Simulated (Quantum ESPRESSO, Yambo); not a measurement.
# Quasiparticle gap of WO2 (2H monolayer) in Yambo, part 2 of 2

Aim: the G0W0 gap of WO2 (2H monolayer) on PBE, step by step.

Quantum ESPRESSO 7.5 and Yambo 5.3.0; PBE and many-body steps on it, plane waves. Known limits of the many-body steps: not at the basis limit; no spin-orbit coupling.

So far. Step 3 (Bands along the symmetry lines): The gap is 1.366 eV, as in the run before at this level. Step 4 (Empty states on the mesh, 9×9×1 mesh, 95 bands): On this mesh the gap is 1.366 eV.

## (5) Conversion and set-up

This step: Yambo 5.3.0; conversion and set-up on PBE, plane waves, norm-conserving pseudopotentials.

The states are converted to the many-body program's format and the q mesh is built.

Launch:

```console
$ (cd o/x.save; p2y > p2y.log; mv SAVE ../..); yambo > setup.log
```

The log of the run:

```text
 Yambo, version 5.3.0

 [02] CORE Variables Setup
 =========================

  [02.01] Unit cells
  ==================

  Cell kind             :  HCP
  Atoms in the cell     :  W  O
  number of W  atoms    :  1
  number of O  atoms    :  2

  List of atomic masses
  Mass of W     :  183.8400
  Mass of O     :  15.99900

  List of atomic coordinates    : [cc]
  W1       : -0.26776E-09   3.0918       14.173      order 1
  O1       :   2.67762   1.54592  16.50579  order 2
  O2       :   2.67762   1.54592  11.84010  order 3

  Alat factors          :   5.35524   4.63777  28.34589 [a.u.]
  Direct lattice volume :  704.0084 [a.u.]
  Direct lattice vectors:  A[ 1 ]  A[ 2 ]  A[ 3 ]
   A[ 1 ]:  1.000000 -0.000000  0.000000  [iru]
   5.355235 -0.000000  0.000000  [cc]
   A[ 2 ]: -0.500000  1.000000  0.000000  [iru]
  -2.677618  4.637770  0.000000  [cc]
   A[ 3 ]:  0.000000  0.000000  1.000000  [iru]
    0.00000   0.00000  28.34589  [cc]

  Recip. lattice volume :  0.352340 [a.u.]
  Recip. lattice vectors:  B[ 1 ]  B[ 2 ]  B[ 3 ]
   B[ 1 ]:  1.000000  0.500000  0.000000  [iku]
   1.173279  0.677393 -0.000000  [cc]
   B[ 2 ]:  0.000000  1.000000  0.000000  [iku]
   0.000000  1.354786 -0.000000  [cc]
   B[ 3 ]:  0.000000  0.000000  1.000000  [iku]
  -0.000000 -0.000000  0.221661  [cc]

  [02.02] Symmetries
  ==================

  Inversion symmetry    : yes
  Spatial inversion     : no
  Inversion index       :  13
  K-space Time-reversal : yes
  Magnetic symmetries   : no
  Time-reversal derived K-space symmetries:  13  24
  Group table correct   : yes
  Symmetries units      :  [cc]

   [S  1]:   1.0000       0.0000       0.0000     -0.22138E-16   1.0000       0.0000       0.0000       0.0000       1.0000
   [S  2]:  -1.0000       0.0000       0.0000      0.40516E-15   1.0000       0.0000       0.0000       0.0000      -1.0000
   [S  3]: -0.500000  0.866025  0.000000 -0.866025 -0.500000  0.000000  0.000000  0.000000  1.000000
[...]
[S  9]: -0.500000 -0.866025  0.000000  0.866025 -0.500000  0.000000  0.000000  0.000000 -1.000000
   [S 10]: -0.500000  0.866025  0.000000 -0.866025 -0.500000  0.000000  0.000000  0.000000 -1.000000
     [... 12 further rows ...]
   [S*23]: -0.500000 -0.866025 -0.000000 -0.866025  0.500000 -0.000000 -0.000000 -0.000000 -1.000000
   [S*24]: -0.500000  0.866025 -0.000000  0.866025  0.500000 -0.000000 -0.000000 -0.000000 -1.000000

  [02.03] Reciprocal space
  ========================

  nG shells         :  2907
  nG charge         :   58047
  nG WFs            :   9207
  nC WFs            :   7299
  G-vecs. in first 80 shells:  [ Number ]
    1   3   5   7   9  11  13  19  31
    43   55   57   69   81   83   95   97  109
   111  123  129  141  153  165  167  179  191
[...]
751   775   787   793   805   817   829   853
  ...
  Shell energy in first 80 shells:  [ mHa ]
[...]
WF components:   7269
  K [ 3]         [rlu]:  0.000000  0.222222  0.000000
         WF components:   7249
[...]
K [ 8]         [rlu]:  0.111111  0.333333  0.000000
[...]
K [ 9]         [rlu]:  0.111111  0.444444  0.000000
[...]
K [10]         [rlu]:  0.222222  0.222222  0.000000
[...]
K [11]         [rlu]:  0.222222  0.333333  0.000000
         WF components:   7282
  K [12]         [rlu]:  0.333333  0.333333  0.000000
         WF components:   7299

  [02.05] Energies & Occupations
  ==============================

  [X] === General ===
  [X] Electronic Temperature                        :  0.000000  0.000000 [eV K]
  [X] Bosonic    Temperature                        :  0.000000  0.000000 [eV K]
  [X] Finite Temperature mode                       : no
  [X] El. density                                   :  0.24923E+24 [cm-3]
  [X] Fermi Level                                   :  0.051031 [eV]

  [X] === Gaps and Widths ===
  [X] Conduction Band Min                           :  1.365551 [eV]
  [X] Valence Band Max                              :  0.000000 [eV]
  [X] Filled Bands                                  :  13
  [X] Empty Bands                                   :   14   95
  [X] Direct Gap                                    :  1.895810 [eV]
  [X] Direct Gap localized at k                     :  1
  [X] Indirect Gap                                  :  1.365551 [eV]
  [X] Indirect Gap between kpts                     :   1  12
  [X] Last valence band width                       :  2.213142 [eV]
  [X] 1st conduction band width                     :  1.799583 [eV]

  E @ K [ 1]:  [eV]
  -75.57760 -39.90122 -39.34062 -39.34062 -21.01933 -19.02742  -8.20951  -5.95342
[...]
occ @ K [ 1]
[...]
E @ K [ 2]:  [eV]
[...]
occ @ K [ 2]
[...]
E @ K [ 3]:  [eV]
[...]
occ @ K [ 3]
[...]
E @ K [ 8]:  [eV]
[...]
occ @ K [ 8]
[...]
E @ K [ 9]:  [eV]
[...]
occ @ K [ 9]
[...]
E @ K [10]:  [eV]
[...]
occ @ K [10]
[...]
E @ K [11]:  [eV]
[...]
occ @ K [11]
[...]
E @ K [12]:  [eV]
[...]
occ @ K [12]
[...]
0.000000  0.000000  0.000000  0.000000  0.000000  0.000000  0.000000  0.000000
   0.000000  0.000000  0.000000  0.000000  0.000000  0.000000  0.000000  0.000000

 [03] Transferred momenta grid and indexing
 ==========================================

 IBZ Q-points                                      :  12
 BZ  Q-points                                      :   81

 K/Q-points units:
 rlu = crystal or reduced units; cc = cartesian coordinates; iku = interal k-units

 Q [ 1]         [rlu]:  0.000000  0.000000  0.000000
 Q [ 2]         [rlu]: -0.28403E-17  0.11111       0.0000
 Q [ 3]         [rlu]: -0.56806E-17  0.22222       0.0000
[...]
Q [ 8]         [rlu]:  0.111111  0.333333  0.000000
 Q [ 9]         [rlu]:  0.111111  0.444444  0.000000
 Q [10]         [rlu]:  0.222222  0.222222  0.000000
 Q [11]         [rlu]:  0.222222  0.333333  0.000000
 Q [12]         [rlu]:  0.333333  0.333333  0.000000

  [03.01] X indexes
  =================

   [03.01.01] Sigma indexes
   ========================

 [06] Game Over & Game summary
```

## (6) Screening and self-energy, 9×9×1 mesh, 95 bands, screening to 142.9 eV

G0W0 replaces the xc potential by the self-energy, built once from these orbitals. Only a window of levels is corrected, while the sums run over the empty bands that the input names.

This step: G0W0 on PBE, plane waves, norm-conserving pseudopotentials.

gw1.in reads:

```
HF_and_locXC
gw0
dyson
ppa
em1d
rim_cut
rim_w
RandQpts= 3000000
RandGvec= 100 RL
CUTGeo= "slab z"
RandGvecW= 9 RL
EXXRLvcs= 72 Ry
VXCRLvcs= 288 Ry
Chimod= "HARTREE"
% BndsRnXp
 1 | 95 |
%
NGsBlkXp= 10.5 Ry
% LongDrXp
 1 | 1 | 0 |
%
% GbndRnge
 1 | 95 |
%
DysSolver= "n"
ExtendOut
PPAPntXp= 27.21138 eV
% QPkrange
 1 | 1 | 12 | 15 |
 12 | 12 | 12 | 15 |
%
```

Launch:

```console
$ OMP_NUM_THREADS=1 mpirun -n 4 yambo -F gw1.in -J gw1 -C gw1 > gw1.log
```

The log of the run:

```text
 Yambo, version 5.3.0

 [02] CORE Variables Setup
 =========================

  [... cell, symmetries and grids as in the set-up ...]

  [02.05] Energies & Occupations
  ==============================

  [X] === General ===
  [X] Electronic Temperature                        :  0.000000  0.000000 [eV K]
  [X] Bosonic    Temperature                        :  0.000000  0.000000 [eV K]
  [X] Finite Temperature mode                       : no
  [X] El. density                                   :  0.24923E+24 [cm-3]
  [X] Fermi Level                                   :  0.051031 [eV]

  [X] === Gaps and Widths ===
  [X] Conduction Band Min                           :  1.365551 [eV]
  [X] Valence Band Max                              :  0.000000 [eV]
  [X] Filled Bands                                  :  13
  [X] Empty Bands                                   :   14   95
  [X] Direct Gap                                    :  1.895810 [eV]
  [X] Direct Gap localized at k                     :  1
  [X] Indirect Gap                                  :  1.365551 [eV]
  [X] Indirect Gap between kpts                     :   1  12
  [X] Last valence band width                       :  2.213142 [eV]
  [X] 1st conduction band width                     :  1.799583 [eV]

 [03] Transferred momenta grid and indexing
 ==========================================

 IBZ Q-points                                      :  12
 BZ  Q-points                                      :   81

 K/Q-points units:
 rlu = crystal or reduced units; cc = cartesian coordinates; iku = interal k-units

 Q [ 1]         [rlu]:  0.000000  0.000000  0.000000
 Q [ 2]         [rlu]: -0.28403E-17  0.11111       0.0000
 Q [ 3]         [rlu]: -0.56806E-17  0.22222       0.0000
 Q [ 4]         [rlu]: -0.85209E-17  0.33333       0.0000
 Q [ 5]         [rlu]: -0.11361E-16  0.44444       0.0000
 Q [ 6]         [rlu]:  0.111111  0.111111  0.000000
 Q [ 7]         [rlu]:  0.111111  0.222222  0.000000
 Q [ 8]         [rlu]:  0.111111  0.333333  0.000000
 Q [ 9]         [rlu]:  0.111111  0.444444  0.000000
 Q [10]         [rlu]:  0.222222  0.222222  0.000000
 Q [11]         [rlu]:  0.222222  0.333333  0.000000
 Q [12]         [rlu]:  0.333333  0.333333  0.000000

 [04] Coloumb potential Random Integration (RIM)
 ===============================================

 Performing RIM of v_slab

  [04.01] RIM initialization
  ==========================

  * Diagonal components only detected *

  8 x (sBL volume)        :  0.034799 [a.u.]
  sBZ random points       :  3000000
  Points outside the sBZ  :  24000829
  RL volume               :  0.352340 [a.u.]
  Integrated volume       :  0.352328 [a.u.]

  [04.02] RIM integrals
  =====================

  Gamma point sphere radius             :  0.035345 [a.u.]
  Points outside the sphere             :  2398884
  [Int_sBZ(q=0) 1/q^2]*(Vol_sBZ)^(-1/3) =:  7.418172
                                 should be <:  7.795600

  Summary of Coulomb integrals for non-metallic bands |Q|[au] RIM/Bare

  Q [1] 0.100000E-4 0.951585 * Q [2] 0.150532 0.967599
  Q [6] 0.260729 1.014931 * Q [3] 0.301064 1.017546
  Q [7] 0.398270 1.015770 * Q [4] 0.451595 1.013631
  Q [10] 0.521457 1.010901 * Q [8] 0.542750 1.010222
  Q [5] 0.602127 1.008515 * Q [11] 0.656153 1.007207
  Q [9] 0.689823 1.006561 * Q [12] 0.782186 1.005092
  Non-periodic chartesian directions : none
  Optical renormalization            :  28.34589 [au]
  Polarizability dimension           : length

 [05] Coloumb potential CutOffslab
 =================================

 Cut directionsZ
 Slab Cutoff:Z
 Symmetry test passed : yes

 [06] Dipoles
 ============

  [06.01] Setup: observables and procedures
  =========================================

  [WARNING] [x,Vnl] slows the Dipoles computation. To neglect it rename the ns.kb_pp file

 [07] Dynamic Dielectric Matrix (PPA)
 ====================================

 [WR./gw1//ndb.pp]---------------------------------------------------------------
  Brillouin Zone Q/K grids (IBZ/BZ)                :   12   81   12   81
  RL vectors                                       :   9221 [WF]
  Coulomb cutoff potential                         : slab z
  Electronic Temperature                           :  0.000000 [K]
  Bosonic    Temperature                           :  0.000000 [K]
  PPA    diel. fun.  energies                      : Perdew, Burke & Ernzerhof(X)+Perdew, Burke & Ernzerhof(C)
  wavefunctions                                    : Perdew, Burke & Ernzerhof(X)+Perdew, Burke & Ernzerhof(C)
  Global Gauge                                     : length
  X matrix size                                    :   395
  X band range                                     :    1   95
  X e/h energy range                               : -1.000000 -1.000000 [eV]
  X Time ordering                                  : R
  X Hxc Kernel                                     : HARTREE
  X Drude frequency                                :  0.000000  0.000000
  X poles                                          :  100.0000 [o/o]
  RL vectors in the sum                            :   9221
  [r,Vnl] included                                 : yes
  Field direction                                  :  0.707107E-5  0.707107E-5   0.00000
  BZ energy Double Grid                            : no
  BZ energy DbGd points                            : 0
  BZ Q point size factor                           : -1.000000
  X Optical Averaged directions                    : none

 [08] Local Exchange-Correlation + Non-Local Fock
 ================================================

 [VXC] Plane waves :   58047
 [EXS] Plane waves :   7295

 QP @ state[ 1 ] K range:  1  1
 QP @ state[ 1 ] b range:  12  15
 QP @ state[ 2 ] K range:  12  12
 QP @ state[ 2 ] b range:  12  15

 [xc] Functional : Perdew, Burke & Ernzerhof(X)+Perdew, Burke & Ernzerhof(C)
 [xc] LIBXC used to calculate xc functional
  PP Number of Atomic Species                      :  2
  NLCC RL compoments                               :   58047
  PP Number of Atomic Species                      :  2
  NLCC RL compoments                               :   58047

 [xc] E_xc :  -14.65466 [Ha]
      E_xc :  -29.30932 [Ry]

  Local XC kind (lXC) : Perdew, Burke & Ernzerhof(X)+Perdew, Burke & Ernzerhof(C)
  Non-Local XC kind (nlXC) : Hartree-Fock

  Corrections @ K [1] :  [eV]
 <12|nlXC|12> = -24.15690 -0.23690E-16 <12|lXC|12> = -18.79103 -0.18882E-15
 <13|nlXC|13> = -19.11288  0.74519E-17 <13|lXC|13> = -17.93173 -0.94408E-16
 <14|nlXC|14> = -15.07290  0.26343E-17 <14|lXC|14> = -19.50759  0.000000
 <15|nlXC|15> = -15.07291 -0.59761E-18 <15|lXC|15> = -19.50759 -0.18882E-15

  Corrections @ K [12] :  [eV]
 <12|nlXC|12> = -25.21103  0.20627E-16 <12|lXC|12> = -19.65367 -0.94408E-16
 <13|nlXC|13> = -18.70293 -0.14077E-16 <13|lXC|13> = -17.41324 -0.94408E-16
 <14|nlXC|14> = -13.20215  0.21472E-17 <14|lXC|14> = -17.72521  0.11801E-15
 <15|nlXC|15> = -12.39557  0.10351E-17 <15|lXC|15> = -19.40753  0.82607E-16

  [08.01] Hartree-Fock occupations report
  =======================================

  [Hartree-Fock] === General ===
  [Hartree-Fock] Electronic Temperature             :  0.000000  0.000000 [eV K]
  [Hartree-Fock] Bosonic    Temperature             :  0.000000  0.000000 [eV K]
  [Hartree-Fock] Finite Temperature mode            : no
  [Hartree-Fock] El. density                        :  0.24923E+24 [cm-3]
  [Hartree-Fock] Fermi Level                        :  0.051031 [eV]

  [Hartree-Fock] === Gaps and Widths ===
  [Hartree-Fock] Conduction Band Min                :  1.959175 [eV]
  [Hartree-Fock] Valence Band Max                   : -0.418874 [eV]
  [Hartree-Fock] Filled Bands                       :  13
  [Hartree-Fock] Empty Bands                        :   14   95
  [Hartree-Fock] Direct Gap                         :  2.378049 [eV]
  [Hartree-Fock] Direct Gap localized at k          :  2
  [Hartree-Fock] Indirect Gap                       :  2.378049 [eV]
  [Hartree-Fock] Indirect Gap between kpts          :  2  2
  [Hartree-Fock] Last valence band width            :  2.467908 [eV]
  [Hartree-Fock] 1st conduction band width          :  4.371320 [eV]

 [09] Dyson equation: Newton solver
 ==================================

  [09.01] RIM-W interpolation
  ===========================

  [WARNING] RIM-W works only for 2D semiconductors with slab cutoff
  Found compatible q grid: 2D
  q_min[ 1 ]:  0.11111      0.10465E-11   0.0000     [rlu]
   0.111111  0.055556  0.000000 [iku]
  q_min[ 2 ]:  0.28403E-17  0.11111       0.0000     [rlu]
   0.28403E-17  0.11111       0.0000     [iku]
  G-vectors :   9
  G-vectors loaded:   63
  Number of interpolated frequencies:  2

  Evaluating coefficients q = 0
  Evaluating coefficients q = 0

  [09.02] RIM-W integrals
  =======================

  8 x (sBL volume)        :  0.034799 [a.u.]
  sBZ random points       :  3000000
  Points outside the sBZ  :  24000829
  RL volume               :  0.352340 [a.u.]
  Integrated volume       :  0.352328 [a.u.]

  [09.03] RIM integrals
  =====================

  Comparison between head Wc = W - v averages: < Wc > [au] RIM-W/RIM

   < -Wc [Q = 1] > 0.263993E-1 0.287479E-4 * < -Wc [Q = 2] > 0.004821 0.004672
   < -Wc [Q = 3] > 0.931663E-3 0.914361E-3 * < -Wc [Q = 4] > 0.323610E-3 0.320211E-3
   < -Wc [Q = 5] > 0.148199E-3 0.147219E-3 * < -Wc [Q = 6] > 0.001339 0.001309
   < -Wc [Q = 7] > 0.451965E-3 0.446501E-3 * < -Wc [Q = 8] > 0.197447E-3 0.196038E-3
   < -Wc [Q = 9] > 0.101517E-3 0.101037E-3 * < -Wc [Q = 10] > 0.220596E-3 0.219003E-3
   < -Wc [Q = 11] > 0.117265E-3 0.116715E-3 * < -Wc [Q = 12] > 0.710248E-4 0.707880E-4

  Comparison between head Wc = W - v averages: < Wc > [au] RIM-W/RIM

   < -Wc [G = 1,G`=0] > 0.263993E-1 0.287479E-4 * < -Wc [G = 2,G`=0] >-0.001676 0.000000
   < -Wc [G = 3,G`=0] >-0.001676 0.000000 * < -Wc [G = 4,G`=0] > 0.762692E-4  0.00000
   < -Wc [G = 5,G`=0] > 0.762692E-4  0.00000 * < -Wc [G = 6,G`=0] > 0.265051E-4  0.00000
   < -Wc [G = 7,G`=0] > 0.265051E-4  0.00000 * < -Wc [G = 8,G`=0] >-0.153723E-4  0.00000
   < -Wc [G = 9,G`=0] >-0.153723E-4  0.00000

 [10] G0W0 (W PPA)
 =================

 [  GW  ] Bands range     :    1   95
 [GW/PPA] G damping       :  0.100000 [eV]

 QP @ state[ 1 ] K range:  1  1
 QP @ state[ 1 ] b range:  12  15
 QP @ state[ 2 ] K range:  12  12
 QP @ state[ 2 ] b range:  12  15

  Sc/G bands                                       :    1   95
  Sc/G damping                                     :  0.100000 ev
  Sc bands terminator                              : no
  Sx RL components                                 :   7295

  QP @ state[ 1 ] K range                          :  1  1
  QP @ state[ 1 ] b range                          :  12  15
  QP @ state[ 2 ] K range                          :  12  12
  QP @ state[ 2 ] b range                          :  12  15
  GF energies kind                                 : Perdew, Burke & Ernzerhof(X)+Perdew, Burke & Ernzerhof(C)
  GF WF`s kind                                     : Perdew, Burke & Ernzerhof(X)+Perdew, Burke & Ernzerhof(C)
  Xs energies kind                                 : Perdew, Burke & Ernzerhof(X)+Perdew, Burke & Ernzerhof(C)
  Xs WF`s kind                                     : Perdew, Burke & Ernzerhof(X)+Perdew, Burke & Ernzerhof(C)

 [14] Game Over & Game summary
```

This step gave:

| Item | Value |
| --- | --- |
| G0W0 gap on the points computed | 2.680 eV |
| starting gap on the mesh | 1.366 eV |
| k of the valence top | 0, 0, 0 |
| k of the conduction bottom | 0.3333, 0.3333, 0 |
| least direct G0W0 gap on the computed points | 3.355 eV |
| Z at the valence top | 0.7783 |
| Z at the conduction bottom | 0.7859 |

The gap on the mesh goes from 1.37 eV to 2.68 eV, a correction of +1.31 eV.

Limits: finite bands, cutoff and mesh; no spin-orbit coupling. v1 is the top filled band, c1 the lowest empty one. The levels before and after the correction (eV, zero at the valence-band top of each column):

```tsv
	conduction bottom	valence top
Kohn-Sham	1.37	0.00
G0W0	2.68	0.00
```

```tsv
	level	energy (eV)
Kohn-Sham	Γ v2	-3.532
Kohn-Sham	Γ v1	0.000
Kohn-Sham	Γ c1-c2	1.896
Kohn-Sham	(0.333 0.333 0) v2	-3.894
Kohn-Sham	(0.333 0.333 0) v1	-1.597
Kohn-Sham	(0.333 0.333 0) c1	1.366
Kohn-Sham	(0.333 0.333 0) c2	4.377
G0W0	Γ v2	-3.970
G0W0	Γ v1	0.000
G0W0	Γ c1-c2	3.355
G0W0	(0.333 0.333 0) v2	-4.285
G0W0	(0.333 0.333 0) v1	-1.662
G0W0	(0.333 0.333 0) c1	2.680
G0W0	(0.333 0.333 0) c2	6.018
```

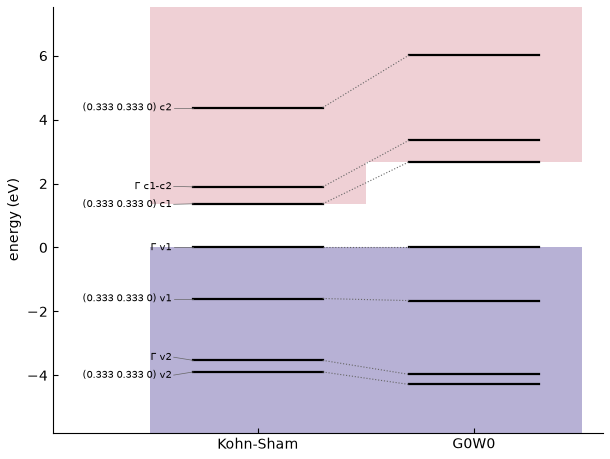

Levels before and after the correction. Shaded: valence and conduction bands.

## (7) Where the time went

Times are wall times on the hardware named with each run, good to a factor of about two.

```tsv
step	time	memory (GiB)
ground state	13 s	0.37
bands along the symmetry lines	5.8 s	0.29
empty states on the mesh	19 s	0.48
```

## (8) Results

* PBE gap: 1.37 eV, indirect
* G0W0 gap on the mesh: 2.68 eV
* GW settings: 9×9×1 mesh, 95 bands, screening to 142.9 eV, Godby-Needs plasmon pole
* known limits: not at the basis limit; no spin-orbit coupling

G0W0 moves the gap on the mesh from 1.37 eV to 2.68 eV (+1.31 eV), with Z of 0.78 and 0.79 at the edges. Only 2 of the mesh's irreducible points were corrected, so a valley elsewhere could overtake. The dearest step here is «screening and self-energy». Bands and cutoff are finite, so the gap is not at the basis limit. The miss can reach some tenths of an eV and take either sign; the mesh is an error of its own. In the G0W0 run levels were corrected at 2 k points alone, so a gap called «on the mesh» is the least over those, and an edge elsewhere would be missed. The many-body steps are scalar-relativistic: spin-orbit coupling is not in them.

[Paths, hosts, dates, memory and timing lines, banners, echoed tables and standing remarks are left out of the program output.]

[Logs are printed without paths, hosts, clocks, repeated set-up lines and the standing remarks that a program may print on its own settings, such as how far it seeks lower states.]

[Runs of the session that timed out or met a known fault of the program may be left out.]

[Hosts, paths, dates, database ids (printed as entryN), source tags and the programs' standing remarks are cut or masked in the printed files.]
